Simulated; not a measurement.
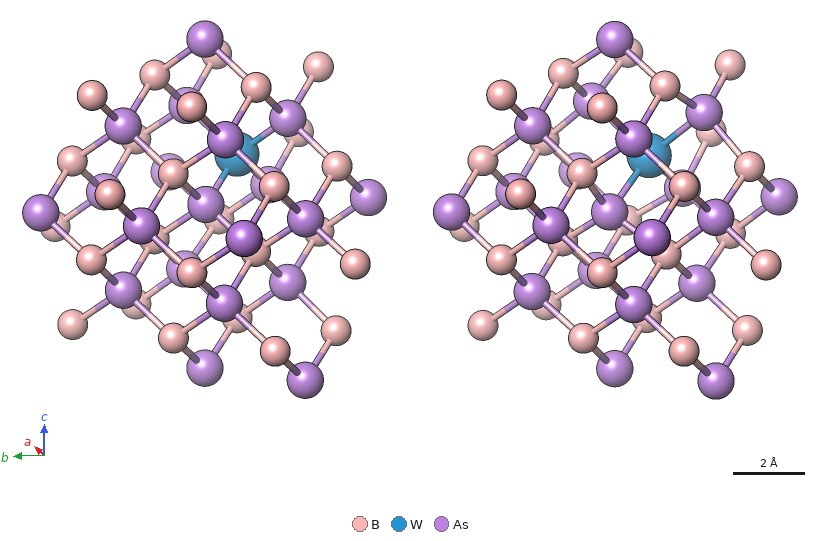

Two geometries of a defect cell of composition B31WAs32 (cell charge +1), drawn at one scale. One is the start of a relaxation, the other its converged end. Style: ball-and-stick. Shown: the atoms within 5.8 Å of the atom that moves most (axes of the cell of the calculation (origin shifted)), from a free direction.

Method: DFT, PBEsol, PAW, plane waves. Settings: plane-wave cutoff 420 eV; k-point mesh 1 × 1 × 1; mesh shifted by (0.25, 0.25, 0.25); no spin polarisation; atoms relaxed in a fixed cell; force threshold 0.03 eV/Å; at most 80 steps.

**Which geometry has the lower energy?**

The right one is the relaxed one. After 5 geometry steps the energy has fallen by 5.542 eV per cell of the calculation. Largest force component: 7 eV/Å at the start, 0.018 eV/Å at the end. An As atom moves most: 0.34 Å roughly along [−1 1 −1]. By element the largest moves are As 0.34 Å, B 0.11 Å, W 0.09 Å. The lattice vectors keep their values. Some distances before and after: As–W 2.034 → 2.342 Å, As–W 2.069 → 2.363 Å, As–W 2.060 → 2.342 Å, As–W 2.098 → 2.342 Å. Bond angles that change, for instance: B–As–W 109.6° → 99.2°, B–As–W 108.9° → 99.2°, As–B–As 110.3° → 101.1°. The run took 5.8 s on 1 × NVIDIA GB200 with 8 threads of Arm Neoverse-V2, peak memory 1.9 GiB.

Limits of the set-up: the cell is charged, on a uniform background, and energies carry no finite-size correction.
